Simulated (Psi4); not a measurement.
Geometry relaxation of SiH3 (part 1 of 3)

System: SiH3, multiplicity 2, SMILES [SiH3].
Method: r2SCAN-3c/def2-mTZVPP, UKS (Psi4 1.11).

The geometry comes from this level: PBE0-D4/def2-TZVP.

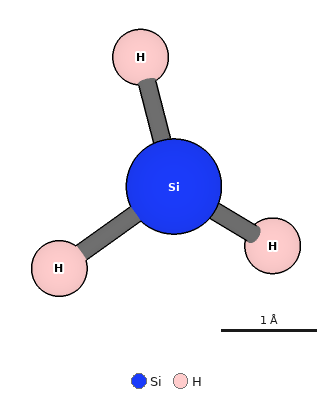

Figure 1. The starting structure (ball-and-stick view, seen at a tilt).

### Input (h3si.inp)
```
memory 1.6 GB

molecule mol {
  0 2
  Si     0.293780    -0.026900    -0.164030
  H      0.559150     0.665300     1.123900
  H     -0.224040    -1.401650     0.060130
  H     -0.628890     0.763250    -1.019990
  units angstrom
}

set reference uks
set geom_maxiter 60

optimize('r2scan-3c')
```

Run on 1 thread of Intel Xeon (Granite Rapids), 12 GiB of memory available, shared host.

Run as:
```bash
psi4 h3si.inp h3si.out -n 1
```

### Log
```
Psi4 1.11 release

gradient() will perform analytic gradient computation.

   => Loading Basis Set <=

    Name: DEF2-MTZVPP
    Role: ORBITAL
    Keyword: BASIS

   => R2SCAN3C: Empirical Dispersion <=

        a1 =       0.420000
        a2 =       5.650000
       alp =      16.000000
        s6 =       1.000000
        s8 =       0.000000
        s9 =       2.000000
        ga =       2.000000
        gc =       1.000000
        wf =       6.000000

         ---------------------------------------------------------
                                   SCF
                              UKS Reference
                        1 Threads,   1525 MiB Core
         ---------------------------------------------------------

  ==> Geometry <==

    Molecular point group: c1
    Full point group: C1

    Geometry (in Angstrom), charge = 0, multiplicity = 2:

       Center              X                  Y                   Z               Mass
    ------------   -----------------  -----------------  -----------------  -----------------
         SI           0.038203226073    -0.003498082856    -0.021330828105    27.976926534650
         H            0.303573226073     0.688701917144     1.266599171895     1.007825032230
         H           -0.479616773927    -1.378248082856     0.202829171895     1.007825032230
         H           -0.884466773927     0.786651917144    -0.877290828105     1.007825032230

  Running in c1 symmetry.

  Rotational constants: A =      4.70245  B =      4.70238  C =      2.77977 [cm^-1]
  Rotational constants: A = 140975.81792  B = 140973.94612  C =  83335.43846 [MHz]
  Nuclear repulsion =   15.603296005737015

  Charge       = 0
  Multiplicity = 2
  Electrons    = 17
  Nalpha       = 9
  Nbeta        = 8

  ==> Algorithm <==

  SCF Algorithm Type is DF.
  DIIS enabled.
  MOM disabled.
  Fractional occupation disabled.
  Guess Type is SAD.
  Energy threshold   = 1.00e-08
  Density threshold  = 1.00e-08
  Integral threshold = 1.00e-12

  ==> Primary Basis <==

  Basis Set: DEF2-MTZVPP
    Blend: DEF2-MTZVPP
    Number of shells: 20
    Number of basis functions: 42
    Number of Cartesian functions: 44
    Spherical Harmonics?: true
    Max angular momentum: 2

  ==> DFT Potential <==

   => LibXC <=

    Version 7.1.2

   => Composite Functional: R2SCAN3C <=

    Deriv               =              1
    GGA                 =           TRUE
    Meta                =           TRUE

    Exchange Hybrid     =          FALSE
    MP2 Hybrid          =          FALSE

   => Exchange Functionals <=

    1.0000   XC_MGGA_X_R2SCAN

   => Correlation Functionals <=

    1.0000   XC_MGGA_C_R2SCAN

   => LibXC Density Thresholds  <==

    XC_MGGA_C_R2SCAN:  1.00E-15
    XC_MGGA_X_R2SCAN:  1.00E-11

   => Molecular Quadrature <=

    Radial Scheme          =       TREUTLER
    Pruning Scheme         =           NONE
    Nuclear Scheme         =       TREUTLER

    Blocking Scheme        =         OCTREE
    BS radius alpha        =              1
    Pruning alpha          =              1
    Radial Points          =             75
    Spherical Points       =            302
    Total Points           =          87598
    Total Blocks           =            714
    Max Points             =            256
    Max Functions          =             42
    Weights Tolerance      =       1.00E-15

   => Loading Basis Set <=

    Name: (DEF2-MTZVPP AUX)
    Role: JKFIT
    Keyword: DF_BASIS_SCF

  ==> Integral Setup <==

  DFHelper Memory: AOs need 0.003 GiB; user supplied 0.868 GiB.
  SCF_SUBTYPE=INCORE selected. In-core MEM_DF algorithm will be used.
  Using in-core AOs.

  ==> MemDFJK: Density-Fitted J/K Matrices <==

    J tasked:                   Yes
    K tasked:                    No
    wK tasked:                   No
    Memory [MiB]:               888
    Algorithm:                 Core
    Schwarz Cutoff:           1E-12
    Mask sparsity (%):       0.0000
    Fitting Condition:        1E-10

   => Auxiliary Basis Set <=

  Basis Set: (DEF2-MTZVPP AUX)
    Blend: DEF2-UNIVERSAL-JKFIT
    Number of shells: 56
    Number of basis functions: 182
    Number of Cartesian functions: 215
    Spherical Harmonics?: true
    Max angular momentum: 4

  Cached 100.0% of DFT collocation blocks in 0.250 [GiB].

  Minimum eigenvalue in the overlap matrix is 2.9184552679E-02.
  Reciprocal condition number of the overlap matrix is 8.0203794450E-03.
    Using symmetric orthogonalization.

  ==> Pre-Iterations <==

  SCF Guess: Superposition of Atomic Densities via on-the-fly atomic UHF (no occupation information).

   -------------------------
    Irrep   Nso     Nmo
   -------------------------
     A         42      42
   -------------------------
    Total      42      42
   -------------------------

  ==> Iterations <==

                           Total Energy        Delta E     RMS |[F,P]|

   @DF-UKS iter SAD:  -290.83027103280739   -2.90830e+02   0.00000e+00
   @DF-UKS iter   1:  -291.16699436358272   -3.36723e-01   5.79861e-03 ADIIS/DIIS
   @DF-UKS iter   2:  -291.18891818022638   -2.19238e-02   3.68263e-03 ADIIS/DIIS
   @DF-UKS iter   3:  -291.20153855214335   -1.26204e-02   2.96080e-04 ADIIS/DIIS
   @DF-UKS iter   4:  -291.20165096978781   -1.12418e-04   7.70367e-05 DIIS
   @DF-UKS iter   5:  -291.20166056336274   -9.59357e-06   1.92102e-05 DIIS
   @DF-UKS iter   6:  -291.20166137291773   -8.09555e-07   4.37814e-06 DIIS
   @DF-UKS iter   7:  -291.20166143808922   -6.51715e-08   9.11837e-07 DIIS
   @DF-UKS iter   8:  -291.20166144124340   -3.15418e-09   1.46718e-07 DIIS
   @DF-UKS iter   9:  -291.20166144131690   -7.34985e-11   3.23865e-08 DIIS
   @DF-UKS iter  10:  -291.20166144132014   -3.24007e-12   5.52611e-09 DIIS
  Energy and wave function converged.

  ==> Post-Iterations <==

   Electrons on quadrature grid:
      Nalpha   =    8.9999993397 ; deviation = -6.603e-07
      Nbeta    =    7.9999999298 ; deviation = -7.023e-08
      Ntotal   =   16.9999992695 ; deviation = -7.305e-07

   @Spin Contamination Metric:   4.769913379E-03
   @S^2 Expected:                7.500000000E-01
   @S^2 Observed:                7.547699134E-01
   @S   Expected:                5.000000000E-01
   @S   Observed:                5.000000000E-01

    Orbital Energies [Eh]
    ---------------------

    Alpha Occupied:

       1A    -65.852257     2A     -5.213941     3A     -3.560418
       4A     -3.554579     5A     -3.554578     6A     -0.509982
       7A     -0.333433     8A     -0.333424     9A     -0.207512

    Alpha Virtual:

      10A      0.036587    11A      0.036600    12A      0.061453
      13A      0.183018    14A      0.183019    15A      0.183280
      16A      0.195273    17A      0.209413    18A      0.209418
      19A      0.369139    20A      0.464925    21A      0.464933
      22A      0.965320    23A      1.026265    24A      1.026276
      25A      1.228668    26A      1.228675    27A      1.256663
      28A      1.314310    29A      1.314319    30A      1.318124
      31A      1.397278    32A      1.397294    33A      1.773040
      34A      1.892760    35A      1.892776    36A      2.022698
      37A      2.155410    38A      2.155433    39A      2.391960
      40A      2.641054    41A      2.641058    42A      9.282723

    Beta Occupied:

       1A    -65.848486     2A     -5.210800     3A     -3.551569
       4A     -3.551568     5A     -3.551156     6A     -0.485237
       7A     -0.327240     8A     -0.327229

    Beta Virtual:

       9A     -0.107261    10A      0.062300    11A      0.062326
      12A      0.093796    13A      0.198616    14A      0.198643
      15A      0.210003    16A      0.245530    17A      0.246247
      18A      0.246304    19A      0.410853    20A      0.486814
      21A      0.486843    22A      0.969288    23A      1.033727
      24A      1.033737    25A      1.253722    26A      1.253752
      27A      1.298997    28A      1.320122    29A      1.320144
      30A      1.325303    31A      1.416269    32A      1.416319
      33A      1.764686    34A      1.887824    35A      1.887840
      36A      2.016732    37A      2.146911    38A      2.146974
      39A      2.386292    40A      2.633842    41A      2.633860
      42A      9.285732

    Final Occupation by Irrep:
              A
    DOCC [     8 ]
    SOCC [     1 ]
    NA   [     9 ]
    NB   [     8 ]

  @DF-UKS Final Energy:  -291.20166144132014

   => Energetics <=

    Nuclear Repulsion Energy =             15.6032960057370147
    One-Electron Energy =                -433.6456851093295199
    Two-Electron Energy =                 148.7784927020618397
    DFT Exchange-Correlation Energy =     -21.9390058725533450
    Empirical Dispersion Energy =           0.0012408327638860
    VV10 Nonlocal Energy =                  0.0000000000000000
    Total Energy =                       -291.2016614413201410

  UHF NO Occupations:
  HONO-2 :    7  A 1.9996743
  HONO-1 :    8  A 1.9982659
  HONO-0 :    9  A 1.0000000
  LUNO+0 :   10  A 0.0017341
  LUNO+1 :   11  A 0.0003257
  LUNO+2 :   12  A 0.0003247
  LUNO+3 :   13  A 0.0000015

Computation Completed

Properties will be evaluated at   0.000000,   0.000000,   0.000000 [a0]

Properties computed using the SCF density matrix

 Multipole Moments:

 ------------------------------------------------------------------------------------
     Multipole            Electronic (a.u.)      Nuclear  (a.u.)        Total (a.u.)
 ------------------------------------------------------------------------------------

 L = 1.  Multiply by 2.5417464519 to convert [e a0] to [Debye]
 Dipole X            :          0.9975109           -0.9933632            0.0041477
 Dipole Y            :         -0.0913207            0.0909574           -0.0003633
 Dipole Z            :         -0.5570374            0.5546458           -0.0023916
 Magnitude           :                                                    0.0048016

 ------------------------------------------------------------------------------------

	total time  =          4 seconds =       0.07 minutes

         ------------------------------------------------------------
                                   SCF GRAD
         ------------------------------------------------------------

  ==> Geometry <==

    Molecular point group: c1
    Full point group: C1

    Geometry (in Angstrom), charge = 0, multiplicity = 2:

       Center              X                  Y                   Z               Mass
    ------------   -----------------  -----------------  -----------------  -----------------
         SI           0.038203226073    -0.003498082856    -0.021330828105    27.976926534650
         H            0.303573226073     0.688701917144     1.266599171895     1.007825032230
         H           -0.479616773927    -1.378248082856     0.202829171895     1.007825032230
         H           -0.884466773927     0.786651917144    -0.877290828105     1.007825032230

  Nuclear repulsion =   15.603296005737015

  ==> Basis Set <==

  Basis Set: DEF2-MTZVPP
    Blend: DEF2-MTZVPP
    Number of shells: 20
    Number of basis functions: 42
    Number of Cartesian functions: 44
    Spherical Harmonics?: true
    Max angular momentum: 2

  ==> DFJKGrad: Density-Fitted SCF Gradients <==

    Gradient:                    1
    J tasked:                  Yes
    K tasked:                   No
    wK tasked:                  No
    Integrals threads:           1
    Memory [MiB]:             1144
    Schwarz Cutoff:          1E-12
    Fitting Condition:       1E-10

   => Auxiliary Basis Set <=

  Basis Set: (DEF2-MTZVPP AUX)
    Blend: DEF2-UNIVERSAL-JKFIT
    Number of shells: 56
    Number of basis functions: 182
    Number of Cartesian functions: 215
    Spherical Harmonics?: true
    Max angular momentum: 4

   => Molecular Quadrature <=

    Radial Scheme          =       TREUTLER
    Pruning Scheme         =           NONE
    Nuclear Scheme         =       TREUTLER

    Blocking Scheme        =         OCTREE
    BS radius alpha        =              1
    Pruning alpha          =              1
    Radial Points          =             75
    Spherical Points       =            302
    Total Points           =          87598
    Total Blocks           =            714
    Max Points             =            256
    Max Functions          =             42
    Weights Tolerance      =       1.00E-15

  -Total Gradient:
     Atom            X                  Y                   Z
    ------   -----------------  -----------------  -----------------
       1        0.001788979443    -0.000158285447    -0.001018209599
       2       -0.000091533042     0.000354268420     0.000753372285
       3       -0.000482561466    -0.000645709178     0.000240146532
       4       -0.000678407175     0.000406695759    -0.000295239520

	total time  =          0 seconds =       0.00 minutes

    			-----------------------------------------

    			 OPTKING 3.0: for geometry optimizations

    			        with contributions from

    			-----------------------------------------

	                            ===> Fragment 1 <==

	 Z (Atomic Numbers)          Masses                          Geom
	      14.000000            27.976927          0.07219363 -0.00661042 -0.04030942
	       1.000000             1.007825          0.57367026  1.30145801  2.39352555
	       1.000000             1.007825         -0.90634435 -2.60451141  0.38329159
	       1.000000             1.007825         -1.67139997  1.48655668 -1.65783940
```

Timing: the Psi4 run behind this (4 atoms in its input) took 13 s (wall time) on one thread of Intel Xeon 6975P-C (Granite Rapids). The machine was shared, so the time is rough.
